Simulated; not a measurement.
**Run report: SiF₄ (charge −1), single-point calculation**

SiF₄, charge −1, multiplicity 2, computed with BLYP/def2-SVP, UKS.

The geometry was optimised with wB97X-V/def2-SVP.

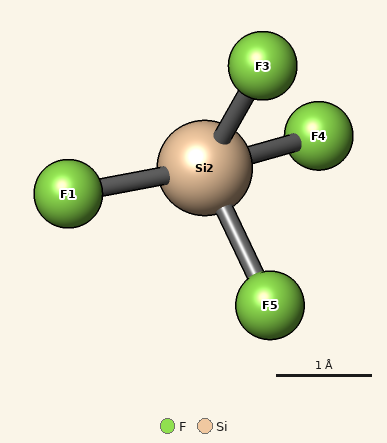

Fig. 1: The input geometry (ball-and-stick view, seen at a tilt; atoms are numbered from 1 in the order of the input). Bond lengths as drawn: F–Si 1.66 to 1.70 Å.

## Key numbers

```json
{"quantity": "outcome", "value": "converged"}
{"quantity": "total energy", "value": "−688.640833 hartree"}
{"quantity": "basis functions", "value": "74"}
{"quantity": "⟨S²⟩", "value": "0.751"}
{"quantity": "SCF solution under orbital rotations", "value": "stable"}
{"quantity": "hardware", "value": "1 thread of Arm Neoverse V2, 24 GiB of memory available, shared host"}
{"quantity": "wall time", "value": "2 s"}
{"quantity": "peak memory", "value": "0.11 GiB"}
```

## Input file
```yaml
crystal:
  periodic: [false, false, false]
  atoms:
    - {symbol: F, position_ang: [-0.645750, -1.272413, 0.930726]}
    - {symbol: Si, position_ang: [0.005045, -0.009714, -0.006945]}
    - {symbol: F, position_ang: [-1.464741, 0.741638, -0.224242]}
    - {symbol: F, position_ang: [0.807216, 0.969620, -1.144748]}
    - {symbol: F, position_ang: [0.646631, 0.789269, 1.305309]}
basis:
  gaussian:
    orbitals: def2-SVP
total_charge: -1
magnetization:
  spin_polarized: true
  initial_magnetization: 1
hamiltonian:
  xc: {name: BLYP}
```

Run as:
```bash
dft run run.yaml --threads 1 --pin off --max-ram 3480MiB --events-out events.jsonl --progress --plain --runs-dir runs
```

## The program's output
```
Functional definition: BLYP
  name "BLYP"
  parameter beta = 0.0042
  parameter a = 0.04918
  parameter b = 0.132
  parameter c = 0.2533
  parameter d = 0.349
  exchange = b88_x(beta = beta)
  correlation = lyp_c(a = a, b = b, c = c, d = d)
788 factors; their error is unknown
mean field evaluation 1: about -18738.1453 eV, gradient 1.5e1 eV
mean field evaluation 2: about -18736.5310 eV, gradient 2.8e1 eV
mean field evaluation 4: about -18738.9310 eV, gradient 1.1e0 eV
mean field evaluation 8: about -18738.8714 eV, gradient 1.2e-2 eV
mean field -18738.87144828 eV, -688.6408240611 hartree, gradient 2.0e-5 eV, S^2 0.751005; 0 other end points of the search recorded, 0 dependent functions left out
reference -18738.87169245 eV, -688.6408330340 hartree; 26, 25 occupied and 48, 49 virtual orbitals, 788 factors
Total energy: -18738.87169245 eV, -688.6408330340 hartree
```
